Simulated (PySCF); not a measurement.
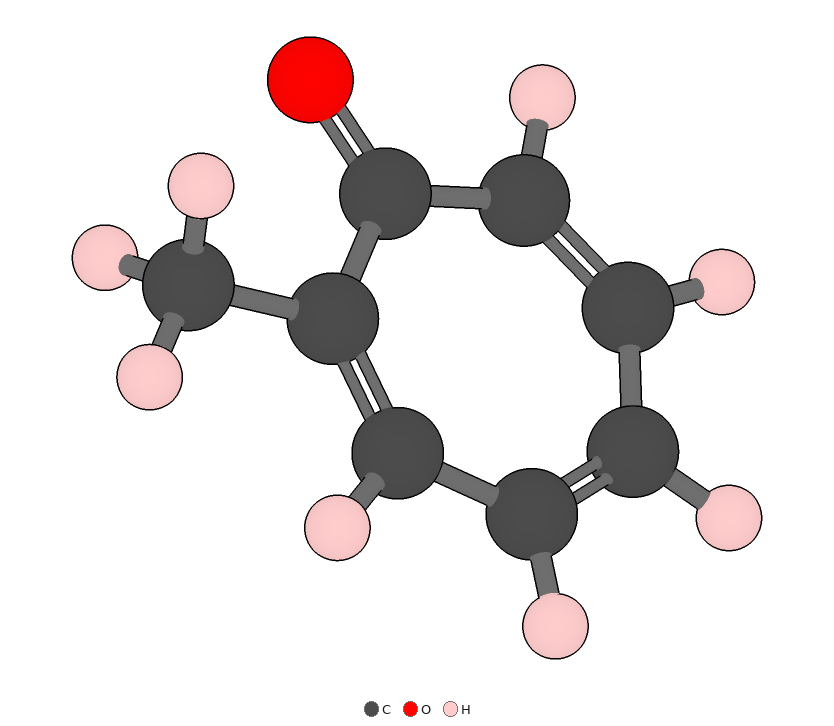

(Drawn from a calculation with PySCF.)

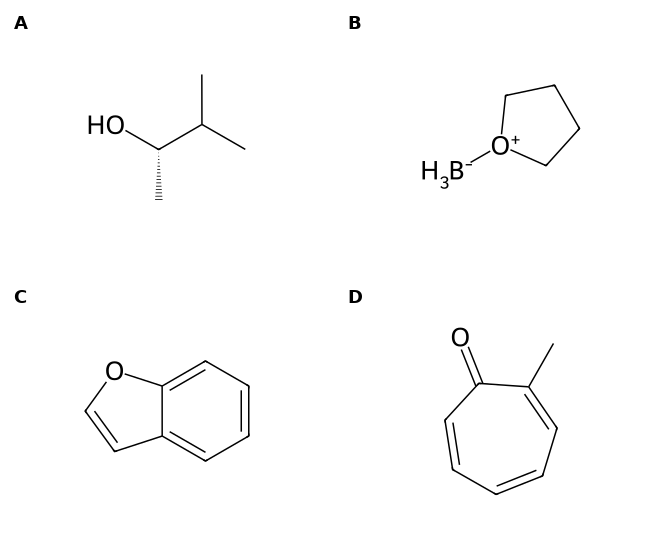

The first picture shows one of the molecules drawn in the second. Which?

D, `Cc1cccccc1=O`.

Time and hardware: 4 timed runs behind this (inputs of 15 to 18 atoms) took 35 to 63 s of wall time each, on one thread (processor not recorded).
